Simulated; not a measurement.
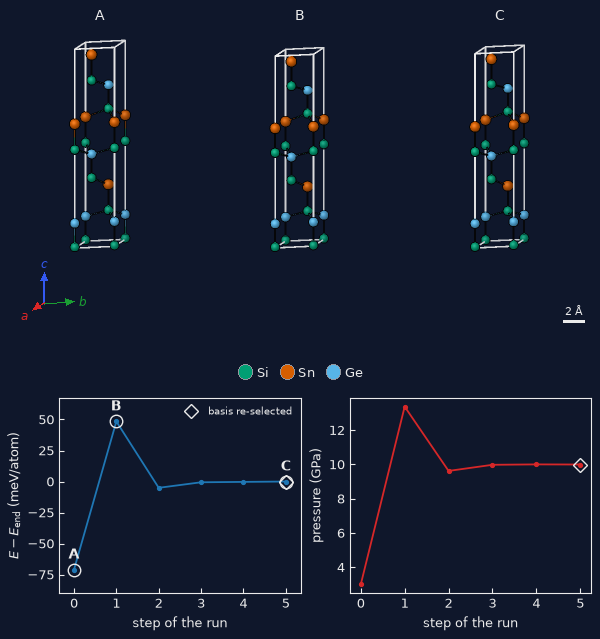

Frames of a relaxation of a crystal of Si$_{2}$SnGe (a generated structure, set up in R3m), marked on the history of the run. A ball-and-stick model of the conventional cell (3 times the calculation's cell), seen slightly off an axis. Lengths and directions refer to the drawn axes.

Case: relaxed at 10 GPa.

All numbers below come from DFT PBE, scalar-relativistic, plane waves, PAW.

The input:
```yaml
crystal:
  lattice:
    - [2.0334630656, 1.1740204483, 6.6707746148]
    - [-2.0334630656, 1.1740204483, 6.6707746148]
    - [0.0, -2.3480408966, 6.6707746148]
  atoms:
    - { symbol: Si, position: [0.0054242258, 0.0054242258, 0.0054242258] }
    - { symbol: Si, position: [0.4951701083, 0.4951701083, 0.4951701083] }
    - { symbol: Sn, position: [0.6243702992, 0.6243702992, 0.6243702992] }
    - { symbol: Ge, position: [0.1250353667, 0.1250353667, 0.1250353667] }
basis:
  ecutwfc: 420
kpoints:
  mp_grid: { grid: [12, 12, 12] }
hamiltonian:
  xc: pbe
scf:
  occupations: { method: fermi_dirac, width: 0.15 }
output:
  forces: true
  stress: true
  eigenvalues: true
relax:
  adjacent_minimum: "off"
  f_tol: 0.001
  max_steps: 60
  cell: { stress_tol: 0.02, p_target: 10.0 }
```

Launched with:
```bash
dft run input.yaml --threads 2 --pin off --max-ram 6144MiB --backend cpu --events-out ev --progress --plain --runs-dir out
```

Describe the path.

Answer. The energy rises by 71.0 meV per atom in 4 accepted moves (5 points after the start). With the target pressure of 10 GPa, the enthalpy E + pV changes by −42.4 meV per atom. The largest force component goes from 0.00022 to 0.0005 eV/Å. The pressure goes from 3.00 to 9.99 GPa. The SCF was repeated once at an unchanged geometry on a basis and grid sized afresh for the cell, which shifted the energy by 0.3 meV per atom at most. The atom that moves furthest relative to the cell is Sn3 (0.013 Å along −c). Largest moves by element: Sn 0.013 Å, Si 0.011 Å, Ge 0.008 Å. Cell: a = b 4.067 → 3.956 Å (−2.7 %), c 20.012 → 19.543 Å (−2.3 %). Volume −7.6 %. Some distances before and after: Si2–Ge4 2.461 → 2.390 Å, Si2–Sn3 2.586 → 2.517 Å, Si1–Sn3 2.535 → 2.476 Å, Si1–Ge4 2.394 → 2.335 Å. The space group stays R3m (No. 160). From step 0 to 1: Si2 moves most (0.02 Å), volume −10.2 %, energy +119 meV per atom. From step 1 to 5: Si1 moves most (0.03 Å), volume +2.9 %, energy −48.4 meV per atom.

```tsv
step	E − E(0), meV/atom	largest force component, eV/Å	pressure, GPa	volume, Å³/atom	note
0	0.00	0.0002	3.00	23.888	
1	119.41	0.5549	13.37	21.449	
2	65.93	0.0581	9.62	22.149	
3	70.40	0.0037	9.98	22.075	
4	70.71	0.0004	10.00	22.070	
5	71.00	0.0005	9.99	22.070	same geometry, new basis
```

The PBE cell relaxation behind this (4 atoms in its input) took 2.2 min (wall time) on 2 threads of Intel Xeon Platinum 8259CL (Skylake/Cascade Lake), with a peak memory of 0.69 GiB. The host was shared, and the program was a development build.
